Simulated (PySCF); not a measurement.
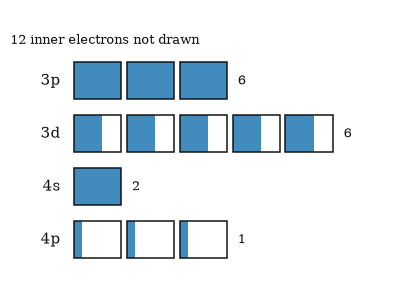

**Figure 1.** The outer shells of the nominal configuration: a box for each of the 2l + 1 orbitals, shaded by the share of the shell that is filled, with the electron count at the right.

**Run report: Co, atomic calculation**

Co, configuration 1s2 2s2 2p6 3s2 3p6 3d6 4s2 4p1, multiplicity 6. Computed at this level: unrestricted r2SCAN, x2c-QZVPPall plus 1 even-tempered diffuse shell per l, spin-free X2C-1e, Gaussian nucleus (PySCF).

## Input file
```python
from pyscf import gto, scf, dft, mp, cc
import basis_set_exchange as bse
mol = gto.M(atom="Co 0 0 0", charge=0, spin=5, symmetry="D2h",
            basis=gto.basis.parse(bse.get_basis("x2c-QZVPPall", elements=["Co"], fmt="nwchem", augment_diffuse=1)),
            nucmod="G")
mf = dft.UKS(mol, xc="R2SCAN").sfx2c1e()
mf.irrep_nelec = {'Ag': (6, 4), 'B1g': (1, 1), 'B2g': (1, 0), 'B3g': (1, 0), 'B1u': (3, 2), 'B2u': (2, 2), 'B3u': (2, 2)}
mf.kernel()
```

The script is an equivalent of what the driver set up; the driver started from orbitals of its own, so the log can be shorter than this script's would be, and it computed the properties (radii, ⟨L²⟩, response) afterwards. It held the occupations shell by shell, which the script's counts by irreducible representation don't always enforce.

## Output (extracts)
```
damping factor = 0
level_shift factor = 0
DIIS = <class 'pyscf.scf.diis.CDIIS'>
diis_start_cycle = 1
diis_space = 10
diis_damp = 0
SCF conv_tol = 1e-09
SCF conv_tol_grad = None
number electrons alpha = 16  beta = 11
XC functionals = R2SCAN
    J. W. Furness, A. D. Kaplan, J. Ning, J. P. Perdew, and J. Sun.,  J. Phys. Chem. Lett. 11, 8208-8215 (2020)
    J. W. Furness, A. D. Kaplan, J. Ning, J. P. Perdew, and J. Sun.,  J. Phys. Chem. Lett. 11, 9248-9248 (2020)
    J. W. Furness, A. D. Kaplan, J. Ning, J. P. Perdew, and J. Sun.,  J. Phys. Chem. Lett. 11, 8208-8215 (2020)
    J. W. Furness, A. D. Kaplan, J. Ning, J. P. Perdew, and J. Sun.,  J. Phys. Chem. Lett. 11, 9248-9248 (2020)
cycle= 1 E= -1392.98316598657  delta_E= -0.0163  |g|= 0.0644  |ddm|= 0.226
cycle= 2 E= -1392.98293959225  delta_E= 0.000226  |g|= 0.0769  |ddm|= 0.0912
cycle= 3 E= -1392.98395886749  delta_E= -0.00102  |g|= 0.00299  |ddm|= 0.0412
cycle= 4 E= -1392.98396134026  delta_E= -2.47e-06  |g|= 0.000416  |ddm|= 0.00443
cycle= 5 E= -1392.98396149253  delta_E= -1.52e-07  |g|= 5.44e-05  |ddm|= 0.00156
cycle= 6 E= -1392.98396149722  delta_E= -4.69e-09  |g|= 8.24e-06  |ddm|= 0.000354
cycle= 7 E= -1392.98396149736  delta_E= -1.46e-10  |g|= 1.81e-06  |ddm|= 6.52e-05
converged SCF energy = -1392.98396149736  <S^2> = 8.7638109  2S+1 = 6.0046019
```

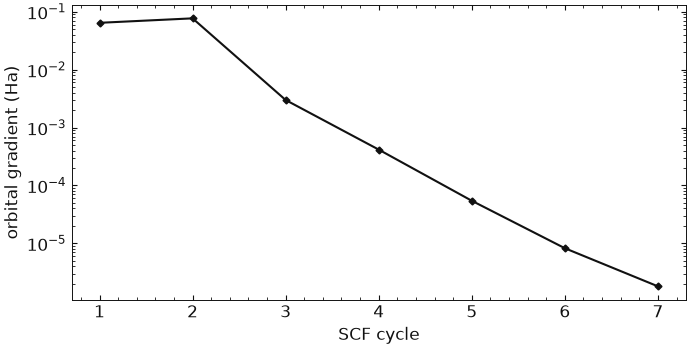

**Figure 2.** Convergence: orbital gradient against the SCF cycle. The residual falls almost steadily, with no more than small rises or pauses. It goes from 0.064 to 1.8×10⁻⁶ in 7 steps.

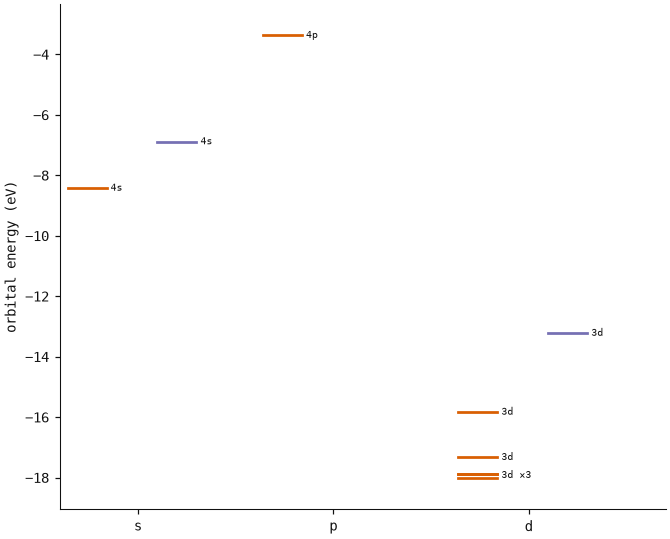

**Figure 3.** Orbital energies of the mean field, from the top down to −18.0 eV, by angular momentum, α spin at the left of each column and β at the right; ×n counts the orbitals under one label. Empty levels that the record names by l alone aren't drawn. The highest filled orbital is 4p α at −3.37 eV, the lowest empty one d β at −11.6 eV.

## Key numbers

```
      quantity                      value
       outcome                  converged
  total energy         −1392.9840 hartree
          ⟨S²⟩                      8.764
          ⟨L²⟩                       8.06
SCF iterations                          7
      hardware  1 CPU thread, shared host
      CPU time      7 s (integrals apart)
```

## Remarks

The driver held the occupations shell by shell, and empty d levels lie below the filled 4s. The script shown fixes the counts by irreducible representation only, so by itself it can fall to another configuration. This is not the ground configuration of the species. ⟨L²⟩ departs from that of the intended term, so the determinant mixes terms.
